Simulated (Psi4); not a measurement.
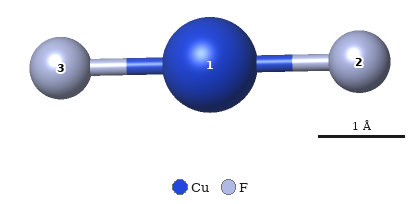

**Figure 1.** The structure as given in the input (ball-and-stick view, seen at a tilt; atoms are numbered from 1 in the order of the input). Sticks mark near contacts. Bond lengths as drawn: Cu–F 1.76 Å.

**Frequency calculation of CuF₂ (charge −1)**

The run: frequency calculation of CuF₂, charge −1, SMILES [F][Cu-][F]. Method and program: HCTH/120/3-21G, RKS (Psi4 1.11).

The run did not end well. The geometry comes from this level: GFN2-xTB, straightened.

Input file (cuf2.py)
```python
import psi4

psi4.set_memory('1600 MB')
psi4.set_num_threads(1)
psi4.set_output_file('cuf2.out', False)

m = psi4.geometry("""
-1 1
Cu     0.000000     0.000000     0.000108
F      0.000000     0.000000    -1.761868
F      0.000000     0.000000     1.761760
""")

psi4.set_options(dict(basis='3-21G', reference='rks', scf_type='mem_df', basis_guess='3-21G', rotational_symmetry_number=2))

energy_value, wavefunction = psi4.frequency('hcth120', molecule=m, return_wfn=True)
print('E =', round(energy_value, 9))
print('wavenumbers / cm^-1:', wavefunction.frequencies().np.round(1))
```

Machine: 1 thread of Intel Xeon @ 2.50GHz (Skylake/Cascade Lake), 16 GiB of memory available, shared host.

Run as:
```bash
python cuf2.py
```

The program's output
```
Psi4 1.11 release

         ----------------------------------------------------------
                                   FINDIF
         ----------------------------------------------------------

  Using finite-differences of gradients to determine vibrational frequencies and
  normal modes. Resulting frequencies are only valid at stationary points.
    Generating geometries for use with 3-point formula.
    Displacement size will be 5.00e-03.
    Number of atoms is 3.
    Number of irreps is 4.
    Number of SALCs is 6.
    Translations projected? 1. Rotations projected? 0.
    Index of SALCs per irrep:
      1 :  0  1
      2 :
      3 :  2  3
      4 :  4  5
    Number of SALCs per irrep:
      Irrep 1: 2
      Irrep 2: 0
      Irrep 3: 2
      Irrep 4: 2
    Number of geometries (including reference) is 9.
    Number of displacements per irrep:
      Irrep 1: 4
      Irrep 2: 0
      Irrep 3: 2
      Irrep 4: 2
 9 displacements needed ...

  //>>>>>>>>>>>>>>>>>>>>>>>>>>>>>>>>>>>//
  //    FiniteDifference Computations  //
  //<<<<<<<<<<<<<<<<<<<<<<<<<<<<<<<<<<<//
```

Outcome

| quantity | value |
| --- | --- |
| outcome | not converged |
| wall time | 14 s |
| peak memory | 0.29 GiB |

Diagnosis

Settings noted for this run: basis_guess set to 3-21G. The run did not converge: “psi4.driver.p4util.exceptions.SCFConvergenceError: Could not converge SCF iterations in 100 iterations.” Its last values aren't those of a finished run. Also noted for this run: frequencies away from a stationary point.
